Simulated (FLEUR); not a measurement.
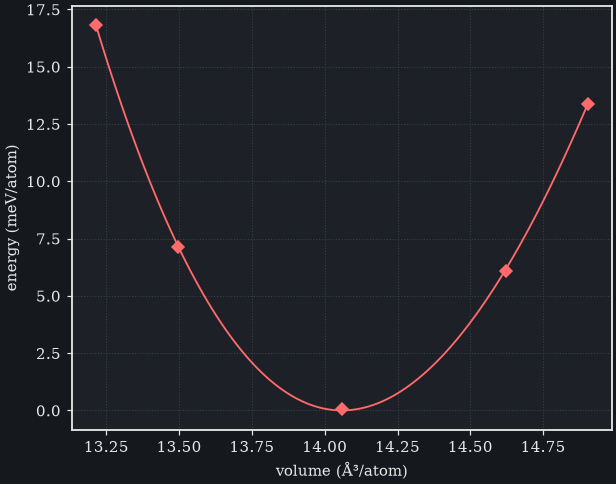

The figure shows the energy against volume for HPbNO₄, space group P1 (No. 1) (cell built by us, not taken from a database).

Cell as given: a = 3.857 Å, b = 4.338 Å, c = 5.984 Å, α = 81.87°, β = 83.26°, γ = 87.68°; 7 atoms.

Calculation (FLEUR MaX-R8.1 (later development tree)): all-electron LAPW DFT, no spin polarisation; energies at scaled volumes of the given cell, shape and fractions fixed, counted from the fit's minimum, third-order Birch-Murnaghan fit. Level: PBE.

- k mesh: 4×3×3
- occupations: Fermi–Dirac
- smearing width: 0.05 eV
- potentials: all electron
- program settings: basis FLAPW, kmax 6.3 1/bohr

**How stiff is the solid, and where is its volume at rest?**

A third-order Birch–Murnaghan fit gives V0 = 14.06 Å³/atom, B0 = 94.4 GPa and B′ = 4.7.

Keep in mind: coarse k mesh; spin-orbit coupling left out, heavy elements; shape and atomic fractions are frozen while scaling, which makes layered, chain and framework solids too stiff.

The computed values:

```csv
volume (Å³/atom),energy (meV/atom)
13.22,16.81
13.50,7.13
14.06,0.06
14.62,6.08
14.90,13.36
```
